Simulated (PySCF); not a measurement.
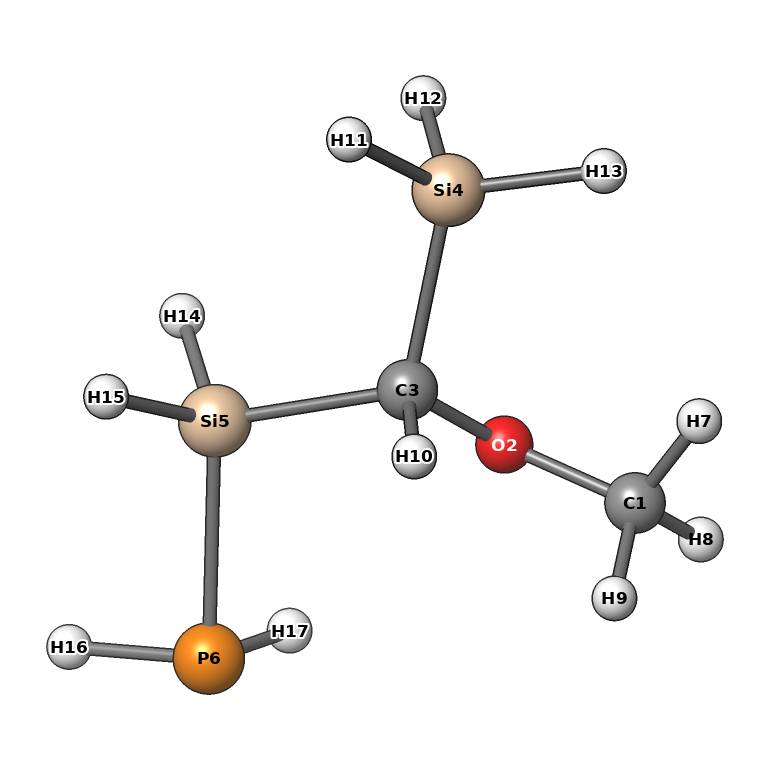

Computed geometry: PBE0-D3(BJ)/def2-SVP optimisation. No frequency run is at hand to confirm it as a minimum. Method: B3LYP/pcJ-1 indirect spin-spin coupling, non-relativistic, gas phase (PySCF 2.14.0). Isotopes: 13C, 1H, 17O, 31P, 29Si.

Give the spin–spin coupling constants of these pairs, with the number of bonds between them: C3/Si5, Si4/H13, Si4/H11, Si5/H15, Si5/P6, C3/P6, Si4/Si5, Si5/H16, Si5/H17, P6/H14, Si5/H11, Si5/H13.

| pair | bonds apart | J (Hz) |
| --- | --- | --- |
| C3, Si5 | 1 | −51.2 |
| Si4, H13 | 1 | −210.6 |
| Si4, H11 | 1 | −201.8 |
| Si5, H15 | 1 | −202.6 |
| Si5, P6 | 1 | 59.3 |
| C3, P6 | 2 | 9.7 |
| Si4, Si5 | 2 | 3.5 |
| Si5, H16 | 2 | 4.8 |
| Si5, H17 | 2 | 6.8 |
| P6, H14 | 2 | −4.2 |
| Si5, H11 | 3 | 0.7 |
| Si5, H13 | 3 | −13.1 |

Cost: the B3LYP/pcJ-1 indirect spin-spin coupling run behind this (17 atoms in its input) took 3 min (wall time) on one thread (processor not recorded).
